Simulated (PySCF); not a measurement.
C$_{4}$H$_{12}$AlN

Input file:

```
{"job": {"kind": "nmr", "xc": "PBE0", "basis": "pcSseg-1"}, "charge": 0, "multiplicity": 1}
N      2.852857     0.202626    -0.339999
Al     0.979358     0.457011     0.471894
C     -0.369407    -0.495022    -0.686789
C     -1.493902     0.566583    -0.768519
C     -1.944848     0.100324     0.612482
C     -1.225065    -1.224114     0.377888
H      3.481760     0.700692     0.284626
H      3.149616    -0.769373    -0.382154
H      2.938435     0.609701    -1.268217
H      1.307534    -0.205400     1.857862
H      0.984764     2.026907     0.397871
H     -0.239148    -1.068331    -1.612607
H     -2.236083     0.362948    -1.541773
H     -1.182884     1.615195    -0.840064
H     -1.420462     0.674532     1.387206
H     -3.012255     0.079746     0.831962
H     -1.883344    -1.988871    -0.036635
H     -0.695686    -1.638837     1.243308
```

Launched as:

```sh
OMP_NUM_THREADS=1 python probes_run.py task.json out
```

Geometry: GFN2-xTB.

All numbers below come from PBE0/pcSseg-1, SCF density, gas phase, non-relativistic (PySCF).

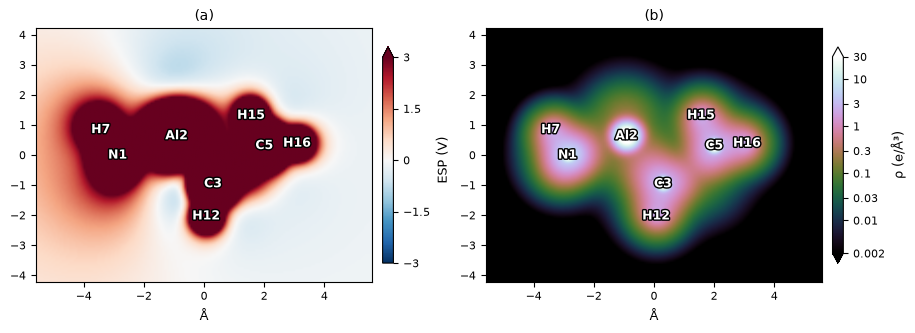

Figure 1. (a) molecular electrostatic potential; (b) electron density on the plane of atoms N1, Al2 and C3.

Q: Read the bonding off the picture.

A:
- Atoms in the plane: N, Al, C and H.
- C–Al (2.02 Å): the density is about 0.66 e/Å³ at the midpoint.
- Al–N (2.06 Å): ρ at the midpoint is about 0.46 e/Å³.
- N–H (1.02 Å): the density is about 2.9 e/Å³ at the midpoint.
- C–H (1.09 Å): ρ is about 2 e/Å³ halfway.
- In this plane, outside the dense part of the molecule, the potential is most negative (−0.8 V) near H10, which lies off the plane.

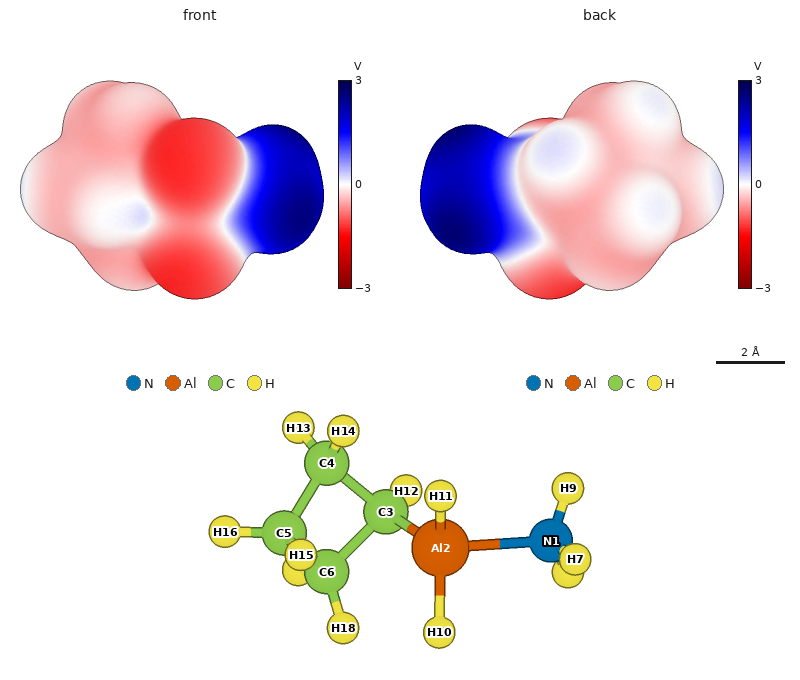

Figure 2. The molecular electrostatic potential painted on the density surface at 0.002 e/bohr³, seen from the front and from behind; the colour scale runs from red (negative) to blue (positive). The bare structure is drawn below in the same view.

Q: Where is the surface potential most negative and most positive?

A: The most negative region (about −1.3 V) lies over H10 and H11, the most positive (about +2.6 V) over H7, H8 and H9.

Q: How polar is the molecule by this calculation?

A: Its dipole moment is 5.29 D.

Timing: the PBE0/pcSseg-1 NMR shielding run behind this (18 atoms in its input) took 36 s (wall time) on one thread (processor not recorded).
